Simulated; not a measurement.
# Calculations on BPN2H8

**1. Relaxation**

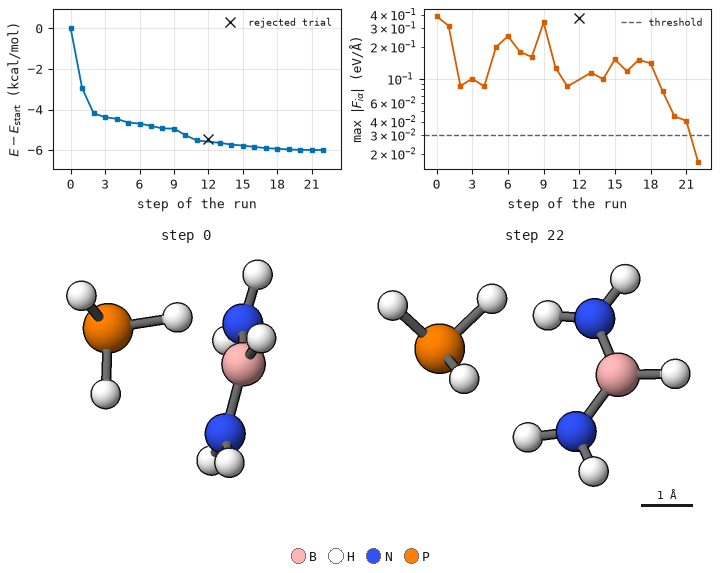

First and last geometry of a relaxation of BPN$_{2}$H$_{8}$, with the history of the run. The picture is a ball-and-stick view, seen from a free direction.

The run was meant to prepare an end point of a later path (reaction) calculation, from a guessed geometry; whether the relaxed structure still is that end point isn't judged here.

Computed with RKS PBE0/6-31G*.

The input:
```yaml
crystal:
  periodic: [false, false, false]
  atoms:
    - { symbol: B, position_ang: [0.032781, -0.269684, -0.280649] }
    - { symbol: H, position_ang: [0.002812, -0.574163, 0.875785] }
    - { symbol: "N", position_ang: [1.285793, -0.190739, -0.921415] }
    - { symbol: H, position_ang: [2.144884, -0.40118, -0.439997] }
    - { symbol: H, position_ang: [1.418584, 0.087644, -1.883173] }
    - { symbol: "N", position_ang: [-1.192912, -0.019735, -0.938536] }
    - { symbol: H, position_ang: [-2.082863, -0.149471, -0.485224] }
    - { symbol: H, position_ang: [-1.272404, 0.205104, -1.919658] }
    - { symbol: P, position_ang: [-0.26164, 2.434347, 1.257438] }
    - { symbol: H, position_ang: [-1.676907, 2.375438, 1.149577] }
    - { symbol: H, position_ang: [-0.30748, 3.003421, 2.567396] }
    - { symbol: H, position_ang: [-0.146149, 1.092818, 1.712657] }
basis:
  gaussian: { orbitals: "6-31G*" }
hamiltonian:
  xc: pbe0
relax:
  f_tol: 0.03
  max_steps: 50
output:
  orbitals: {}
```

Command:
```bash
dft run input.yaml --threads 1 --pin off --max-ram 2048MiB --backend cpu --events-out ev --progress --plain --runs-dir out
```

> Did the run converge, and what did it change?

It converged. The largest move after the best rigid fit is that of H2, 1.69 Å. By element the largest moves are H 1.69 Å, B 0.60 Å, P 0.51 Å, N 0.24 Å. Among the contacts that change: B1–H2 1.196 → 1.202 Å, P9–H11 1.429 → 1.423 Å. Over 21 accepted moves (22 points after the start) the energy falls by 6.00 kcal/mol. The largest force component goes from 0.39 to 0.017 eV/Å. The line search rejected the trial step at point 12 of the run, counted from 0. Cost: 85 s on 1 thread of Arm Neoverse V1 (shared host), peak memory 0.16 GiB.

**2. Relaxation**

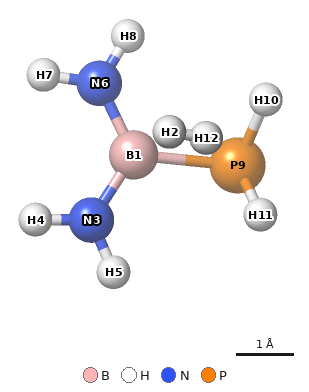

This is the input geometry for a relaxation of BPN2H8. The picture is a ball-and-stick view, seen from a free direction.

The run was meant to prepare an end point of a later path (reaction) calculation, from a guessed geometry; whether the relaxed structure still is that end point isn't judged here.

All numbers below come from an electronic-structure code, RKS PBE0/6-31G*.

Input file:
```yaml
crystal:
  periodic: [false, false, false]
  atoms:
    - { symbol: B, position_ang: [-0.106408, 0.663506, -0.448943] }
    - { symbol: H, position_ang: [-0.35346, -0.140202, 1.80148] }
    - { symbol: "N", position_ang: [1.186149, 0.116774, -0.62037] }
    - { symbol: H, position_ang: [1.358074, -0.785624, -1.038313] }
    - { symbol: H, position_ang: [2.032375, 0.613803, -0.396399] }
    - { symbol: "N", position_ang: [-1.264894, -0.033353, -0.863395] }
    - { symbol: H, position_ang: [-1.240517, -0.930546, -1.324824] }
    - { symbol: H, position_ang: [-2.197352, 0.33091, -0.75729] }
    - { symbol: P, position_ang: [-0.27906, 2.479228, 0.163374] }
    - { symbol: H, position_ang: [-1.438353, 2.313597, 0.969327] }
    - { symbol: H, position_ang: [0.631072, 2.414818, 1.254706] }
    - { symbol: H, position_ang: [-0.383127, 0.550889, 1.954848] }
basis:
  gaussian: { orbitals: "6-31G*" }
hamiltonian:
  xc: pbe0
relax:
  f_tol: 0.03
  max_steps: 50
```

Run as
```bash
dft run input.yaml --threads 1 --pin off --max-ram 2048MiB --backend cpu --events-out ev --progress --plain --runs-dir out
```

Q: Predict the outcome.

A: The atom that moves furthest after the best rigid fit is H12 (1.43 Å). Largest moves by element: H 1.43 Å, P 0.53 Å, N 0.26 Å, B 0.25 Å. Near-neighbour distances that change, for instance: H2–H12 0.709 → 0.745 Å, B1–P9 1.924 → 1.955 Å. Over 24 accepted moves (28 points after the start) the energy falls by 0.305 eV. The largest force component goes from 1.6 to 0.014 eV/Å. The line search rejected the trial steps at points 5, 13, 14, 16 of the run, counted from 0. The forces were under the threshold at step 7 (counted from 0), but the run went on from there. The run took 110 s on 1 thread of Arm Neoverse V1 (shared host), peak memory 0.16 GiB.

The structure at the end:

```xyz
12

B    -0.0089    0.8574   -0.5674
H    -0.8955   -1.0145    2.7160
N     1.2794    0.3136   -0.7709
H     1.4466   -0.6550   -0.9978
H     2.1230    0.8572   -0.6978
N    -1.1774    0.0624   -0.6586
H    -1.1708   -0.9054   -0.9453
H    -2.1049    0.4347   -0.5399
P    -0.1881    2.7808   -0.2682
H    -1.2389    2.7154    0.6889
H     0.8325    2.9029    0.7158
H    -0.9523   -0.7557    2.0195
```

The end point in the same view:

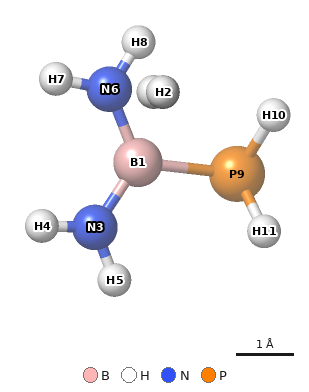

Limits of the set-up: the start holds two separate molecules, 2.2 Å apart at their closest, whose relative position is a soft coordinate and is computed without a dispersion correction.

**3. Path**

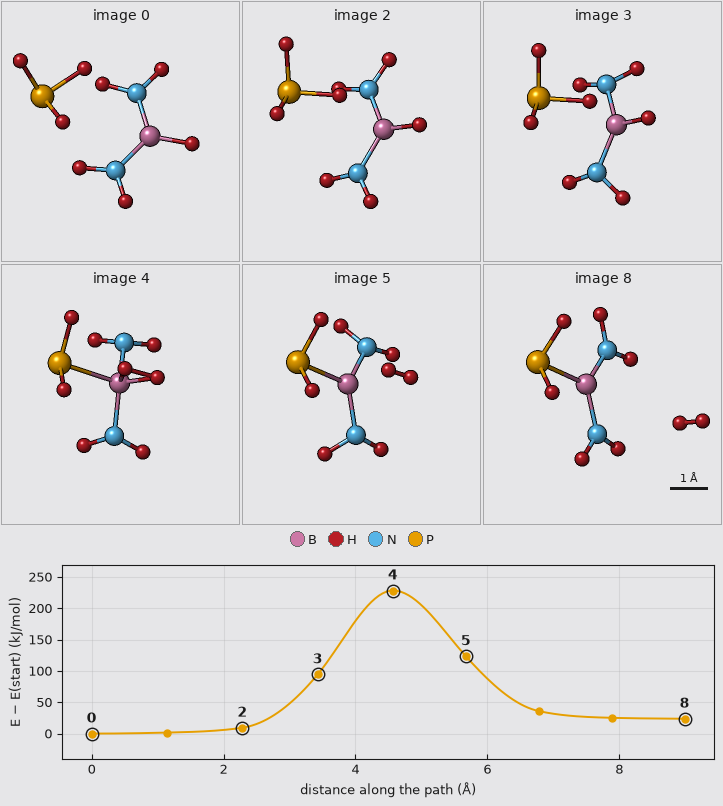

NEB run on BPN2H8, made up at the start of BN2H5 and PH₃. Images are numbered from 0 (start) to 8 (end). Style: ball-and-stick. Shown from a free direction.

Computed with RKS PBE0/6-31G* in the program. Run with 7 movable images; climbing image; force threshold 0.05 eV/Å; iteration limit 51; starting path through a guess of the saddle point.

What happens along the path, and what is the barrier?

Breaking: B–H (1.20 → 3.88 Å), H–P (1.42 → 4.28 Å). Forming: B–P (3.92 → 1.95 Å), H–H (4.08 → 0.75 Å). The highest point, image 4, lies 228.3 kJ/mol above the start and 204.6 kJ/mol above the end; the end is at +23.7 kJ/mol relative to the start. The band converged in 22 iterations. The largest component of the band force went from 11 to 0.013 eV/Å. The climbing image converged on the top of the path. Its vibrational analysis gives one imaginary mode (798i cm⁻¹), as a transition state must have.

Limits of the set-up: the start holds two separate molecules, 3.0 Å apart at their closest, whose relative position is a soft coordinate and is computed without a dispersion correction.

The run took 9.4 min on 1 thread of Arm Neoverse V1, on a shared host, peak memory 0.17 GiB.
